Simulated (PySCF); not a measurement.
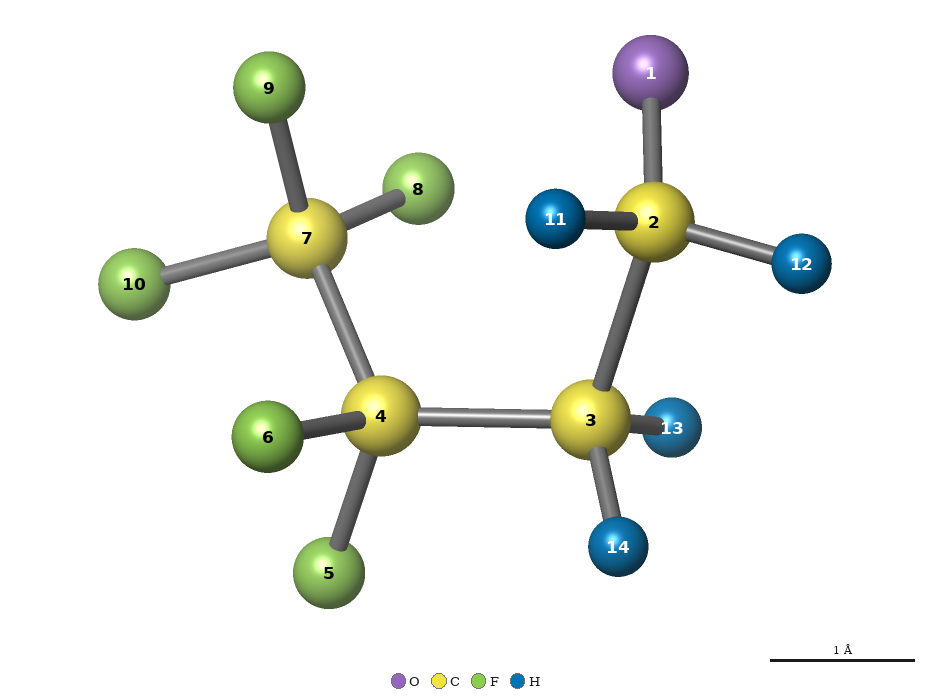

The atoms are numbered. The species has charge −1 and is a spin singlet. The geometry was computed by an optimisation with GFN2-xTB. No frequency run is at hand to confirm it as a minimum.

Give these bond angles: O1–C2–H12, C2–C3–H13, C3–C2–H11, C3–C2–H12, C3–C4–F6, C3–C4–C7, C4–C3–H14, C4–C7–F9, F5–C4–F6, F5–C4–C7, F6–C4–C7, F9–C7–F10.

| angle | degrees |
| --- | --- |
| O1–C2–H12 | 116.0 |
| C2–C3–H13 | 107.4 |
| C3–C2–H11 | 103.1 |
| C3–C2–H12 | 101.5 |
| C3–C4–F6 | 112.6 |
| C3–C4–C7 | 116.8 |
| C4–C3–H14 | 108.1 |
| C4–C7–F9 | 114.5 |
| F5–C4–F6 | 102.9 |
| F5–C4–C7 | 104.9 |
| F6–C4–C7 | 107.1 |
| F9–C7–F10 | 104.5 |

The TDDFT B3LYP/def2-SVPD run behind this (14 atoms in its input) needed 54 s (wall time) on one thread (processor not recorded).
